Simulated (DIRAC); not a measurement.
**BrP: HF/cc-pVDZ-DK (X2C-SO, open shell 2 in 4 spinors, uncontracted yes)**

Wanted: a point of an energy scan of BrP. 

Program for the calculation: DIRAC 26.1 (patched).

**1. The system as given**

BrP: 2 atoms, total charge 0, spin state triplet.

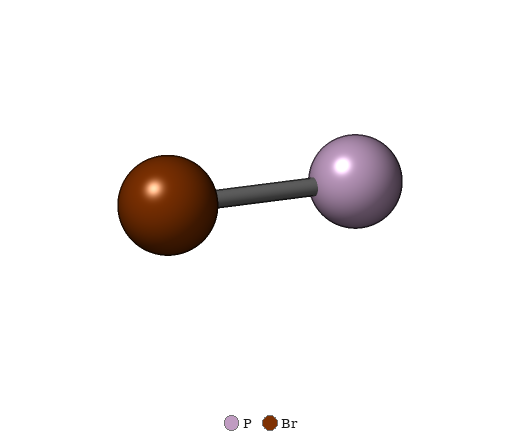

The structure, seen from a chosen angle (phosphorus pink, bromine brown).

**2. A point of an energy scan at HF/cc-pVDZ-DK (X2C-SO, open shell 2 in 4 spinors, uncontracted yes)**

The input, mol.xyz:

```xyz
2
BrP
P       0.00000000      0.00000000      0.00000000
Br      0.00000000      0.00000000      2.19747140
```

The input, run.inp:

```
# Kramers-restricted calculation
**DIRAC
.WAVE FUNCTION
**HAMILTONIAN
.X2C
**INTEGRALS
*READIN
.UNCONTRACT
**WAVE FUNCTION
.SCF
*SCF
.CLOSED SHELL
 48
.OPEN SHELL
 1
 2/4
**MOLECULE
*BASIS
.DEFAULT
cc-pVDZ-DK
*END OF
```

On the command line:

```bash
$ pam --inp=run.inp --mol=mol.xyz --noarch --mw=122 --aw=276
```

Standard output:

```text
SCF - CYCLE
                                   -----------

* Convergence on norm of error vector (gradient).
  Desired convergence:1.000D-07
  Allowed convergence:1.000D-06

* ERGVAL - convergence in total energy
* FCKVAL - convergence in maximum change in total Fock matrix
* EVCVAL - convergence in error vector (gradient)
--------------------------------------------------------------------------------------------------------------------------------
           Energy               ERGVAL    FCKVAL    EVCVAL      Conv.acc    CPU          Integrals
--------------------------------------------------------------------------------------------------------------------------------
It.    1    -1596.783851558      0.00D+00  0.00D+00  0.00D+00               0.03905198s   Atom. scrpot
It.    2    -2945.826765184      1.35D+03  1.02D+01  5.00D+00               0.32000000s   LL
It.    3    -2945.966803733      1.40D-01  2.44D-01  4.43D-01   DIIS   2    0.30700000s   LL
It.    4    -2945.966081662     -7.22D-04 -3.12D-01  3.48D-01   DIIS   3    0.31000000s   LL
[... 11 lines of this table left out ...]
It.   16    -2945.994007665      1.21D-10 -5.93D-08  5.07D-08   DIIS   9    0.12800000s   LL
--------------------------------------------------------------------------------------------------------------------------------
* Convergence after   16 iterations.
      No 2-ints    :    0.03900000s
      LL           :    0.18373333s

                                   TOTAL ENERGY
                                   ------------

   Charge of molecule : 0

   Electronic energy                        :    -3072.4202426257862

   Other contributions to the total energy
   Nuclear repulsion energy                 :      126.4262349606007

   Sum of all contributions to the energy
   Total energy                             :    -2945.9940076651856

                                   Eigenvalues
                                   -----------

* Block   1 in E1 :  Omega =  1/2
  * Closed shell, f = 1.0000
   -498.1962557082  ( 2)       -80.2344462834  ( 2)       -67.0799936055  ( 2)       -60.1617849594  ( 2)       -58.4061266864  ( 2)
    -10.1774606711  ( 2)        -7.7090903868  ( 2)        -7.5891956747  ( 2)        -7.4463242053  ( 2)        -5.4650607680  ( 2)
     -5.4302752505  ( 2)        -3.1611755517  ( 2)        -3.1193537352  ( 2)        -1.0634804483  ( 2)        -0.7422704408  ( 2)
     -0.4705910336  ( 2)        -0.4520713896  ( 2)
  * Open shell #1, f = 0.5000
     -0.2570588707  ( 2)
  * Virtual eigenvalues, f = 0.0000
      0.0993748721  ( 2)         0.4379063655  ( 2)         0.5119359743  ( 2)         0.5511512250  ( 2)         0.5830167131  ( 2)
      0.6049992856  ( 2)         0.6947315346  ( 2)         0.7647236559  ( 2)         0.9076641308  ( 2)         0.9726165369  ( 2)
      1.3324184918  ( 2)         3.8421427809  ( 2)         3.8511533277  ( 2)         3.9708599204  ( 2)         4.2715058053  ( 2)
[... 8 lines of this table left out ...]
  19472.9016008633  ( 2)     25674.1999808988  ( 2)     62633.6702212707  ( 2)     63104.2602911808  ( 2)    167968.0866566293  ( 2)

* Block   2 in E1 :  Omega =  3/2
  * Closed shell, f = 1.0000
    -58.4053654167  ( 2)        -7.4418539172  ( 2)        -5.4294844216  ( 2)        -3.1539128004  ( 2)        -3.1157032049  ( 2)
     -0.4436459899  ( 2)
  * Open shell #1, f = 0.5000
     -0.2543694600  ( 2)
  * Virtual eigenvalues, f = 0.0000
      0.5516448054  ( 2)         0.5853169058  ( 2)         0.6482923099  ( 2)         0.7072246952  ( 2)         0.7838429952  ( 2)
      0.9742898889  ( 2)         3.8554747222  ( 2)         3.9124319954  ( 2)         3.9797605550  ( 2)         5.0473088312  ( 2)
     16.1275882542  ( 2)        16.2140897114  ( 2)        16.7742472888  ( 2)        22.7087256329  ( 2)        59.5406558708  ( 2)
     60.5674234105  ( 2)        60.8652052936  ( 2)        81.7210377867  ( 2)       213.1902478844  ( 2)       249.1418169079  ( 2)
    251.0682644934  ( 2)       263.4028637198  ( 2)       810.4554839401  ( 2)       912.8513416651  ( 2)      2550.2566691672  ( 2)
   8822.3191641055  ( 2)

* Block   3 in E1 :  Omega =  5/2
  * Closed shell, f = 1.0000
     -3.1097154799  ( 2)
  * Virtual eigenvalues, f = 0.0000
      0.6483350335  ( 2)         0.7868879535  ( 2)         3.9293819885  ( 2)        16.1937842552  ( 2)        60.8518883496  ( 2)
    251.0605007921  ( 2)

* Occupation in fermion symmetry E1
  * Inactive orbitals
      1/2  1/2  1/2  1/2  1/2  3/2  1/2  1/2  1/2  1/2  3/2  1/2  1/2  3/2  1/2  3/2  1/2  3/2
      5/2  1/2  1/2  1/2  1/2  3/2
  * Active orbitals
      1/2  3/2
  * Virtual orbitals
      1/2  1/2  1/2  1/2  3/2  1/2  3/2  1/2  3/2  5/2  1/2  3/2  1/2  3/2  5/2  1/2  1/2  3/2
      1/2  1/2  1/2  3/2  3/2  5/2  1/2  3/2  1/2  1/2  3/2  1/2  1/2  1/2  3/2  1/2  5/2  3/2
      1/2  1/2  3/2  1/2  1/2  3/2  1/2  1/2  1/2  1/2  3/2  1/2  3/2  1/2  5/2  3/2  1/2  1/2
      3/2  1/2  1/2  1/2  3/2  1/2  3/2  1/2  5/2  3/2  1/2  1/2  3/2  1/2  1/2  1/2  1/2  3/2
      1/2  1/2  3/2  1/2  1/2  1/2  1/2  3/2  1/2  1/2  1/2  1/2  3/2  1/2  1/2  1/2  1/2  1/2
      1/2  1/2

* Occupation of subblocks
                       E1 :   1/2  3/2  5/2
  closed shells (f=1.0000):   17    6    1
  open shell #1 (f=0.5000):    1    1    0
 virtual shells (f=0.0000):   60   26    6
tot.num. of pos.erg shells:   78   33    7

* HOMO - LUMO gap:

    E(LUMO) :     0.09937487 au (symmetry E1 )
  - E(HOMO) :    -0.25436946 au (symmetry E1 )
  ------------------------------------------
    gap     :     0.35374433 au

 * Closing HDF5 checkpoint file
    - Checkpoint file contains all required data, can be used for restarts
    - Checkpoint file closed

*****************************************************
********** E N D   of   D I R A C  output  **********
*****************************************************

>>>> Total WALL time used in DIRAC: 3s
```

Run time: 3.3 s. Hardware: 1 thread of Intel Xeon Platinum 8375C at 2.90GHz (Ice Lake), shared host; peak memory 0.071 GiB.

**3. Summary of results**

At HF/cc-pVDZ-DK (X2C-SO, open shell 2 in 4 spinors, uncontracted yes):

| quantity | value |
| --- | --- |
| total energy | -2945.99401 Eh |
| HOMO energy (partly filled) | -6.92 eV |
| LUMO energy | 2.70 eV |

**Reading.** The energy is an average over configurations, not that of one state.
